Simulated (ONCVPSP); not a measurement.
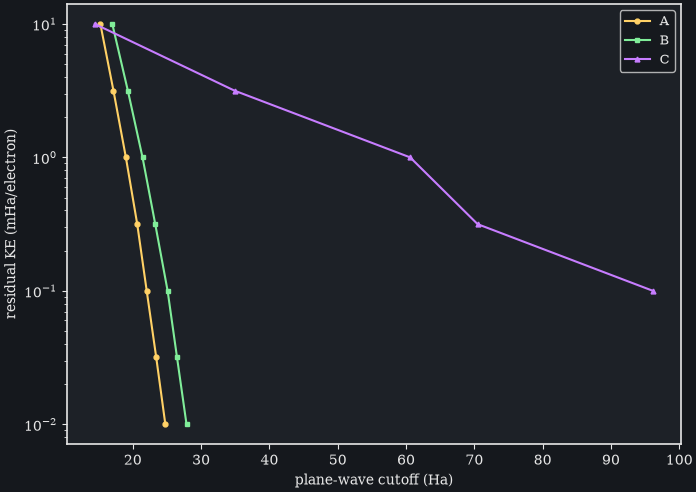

The residual kinetic energy of the 5d wave for 3 variants of one potential.

Base settings:

Input of ONCVPSP 4.0.1:

```
# ATOM AND REFERENCE CONFIGURATION
# atsym  z   nc   nv     iexc    psfile
  Hg 80.00    9    5        4      upf
#
#   n    l    f
    1    0    2.00
    2    0    2.00
    2    1    6.00
    3    0    2.00
    3    1    6.00
    3    2   10.00
    4    0    2.00
    4    1    6.00
    4    2   10.00
    4    3   14.00
    5    0    2.00
    5    1    6.00
    5    2   10.00
    6    0    2.00
#
# PSEUDOPOTENTIAL AND OPTIMIZATION
# lmax
    3
#
#   l,   rc,      ep,       ncon, nbas, qcut
    0    1.25    0.00    4    9    7.40
    1    1.40    0.00    3    8    7.90
    2    1.70    0.00    3    7    7.70
    3    0.95    0.00    3    8   15.10
#
# LOCAL POTENTIAL
# lloc, lpopt,  rc(5),   dvloc0
    4    5    0.65   -1.00
#
# VANDERBILT-KLEINMAN-BYLANDER PROJECTORs
# l, nproj, debl
    0    2    2.20
    1    2    2.20
    2    2    1.00
    3    1    1.10
#
# MODEL CORE CHARGE
# icmod, fcfact, rcfact
    1    0.40    0.00
#
# LOG DERIVATIVE ANALYSIS
# epsh1, epsh2, depsh
   -6.00    5.00    0.04
#
# OUTPUT GRID
# rlmax, drl
    6.00    0.01
#
# TEST CONFIGURATIONS
# ncnf
    4
# nvcnf
#   n    l    f
    5
    4    3   14.00
    5    0    2.00
    5    1    6.00
    5    2   10.00
    6    0    1.00
#
    5
    4    3   14.00
    5    0    2.00
    5    1    6.00
    5    2   10.00
    6    0    0.00
#
    5
    4    3   14.00
    5    0    2.00
    5    1    6.00
    5    2    9.00
    6    0    0.00
#
    5
    4    3   13.00
    5    0    2.00
    5    1    6.00
    5    2   10.00
    6    0    2.00
#
```

Run as:
```bash
oncvpsp.x < Hg.dat > Hg.out
```

Functional and relativity: PBE, scalar-relativistic.

In the p channel the program set the typed energies aside and used -2.444, 0.250 Ha.

Match the curves to these variants:
1. base
2. s: qcut 4.9; p: qcut 5.3; d: qcut 5.1; f: qcut 10.1
3. d: rc 2.22

Answer. A = 3, B = 1, C = 2.

What did the other tests of these runs give?

Answer. A: loose cutoff 177 Ha; bound ghosts flagged s, p; 1 of 4 tests not solved. B: loose cutoff 177 Ha; bound ghosts flagged s, p; 2 of 4 tests not solved. C: bound ghosts flagged s; 4 of 4 tests not solved. The loose cutoff is the first of the cutoffs at which the residual kinetic energy of the hardest occupied pseudo-wave falls to 1 and 0.1 mHa per electron.

Cost: 3 timed runs behind this needed 3.1 to 4.2 s of wall time each, on one thread (processor not recorded).
